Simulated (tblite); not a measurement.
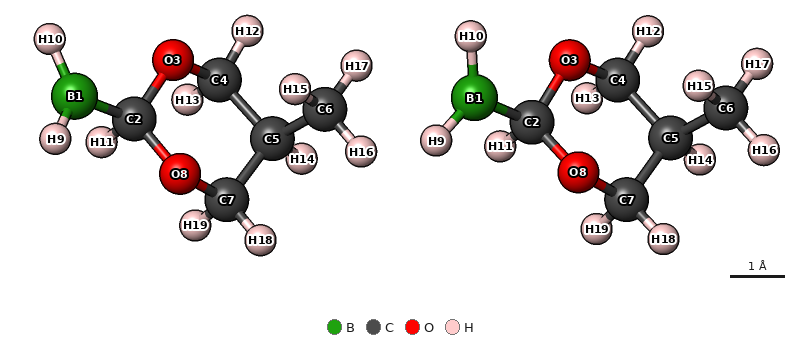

Two geometries of C₅H₁₁BO₂, drawn at one scale. One is the start of a relaxation, the other its converged end. A ball-and-stick model, seen at a tilt.

All numbers below come from GFN2-xTB geometry optimisation, gas phase (tblite 0.8.0). 

> Which geometry has the lower energy?

The left one is the relaxed one. The largest move after the best rigid fit is that of H10, 0.54 Å. By element the largest moves are H 0.54 Å, C 0.11 Å, O 0.06 Å, B 0.05 Å. Near-neighbour distances that change, for instance: C4–H12 1.119 → 1.092 Å, B1–H10 1.185 → 1.163 Å, C4–H13 1.119 → 1.104 Å, B1–H9 1.178 → 1.163 Å. Among the angles between lasting bonds that change: B1–C2–O3 108.1° → 113.3°, B1–C2–O8 108.6° → 113.4°, O8–C2–H11 112.0° → 107.3°. Among other motions, torsion angles change about B1–C2 by about 30°. The energy falls by 19.7 kJ/mol in 61 geometry steps. Cost: 0.86 s on 1 thread of Intel(R) Xeon(R) Processor @ 2.70GHz, on a shared host.
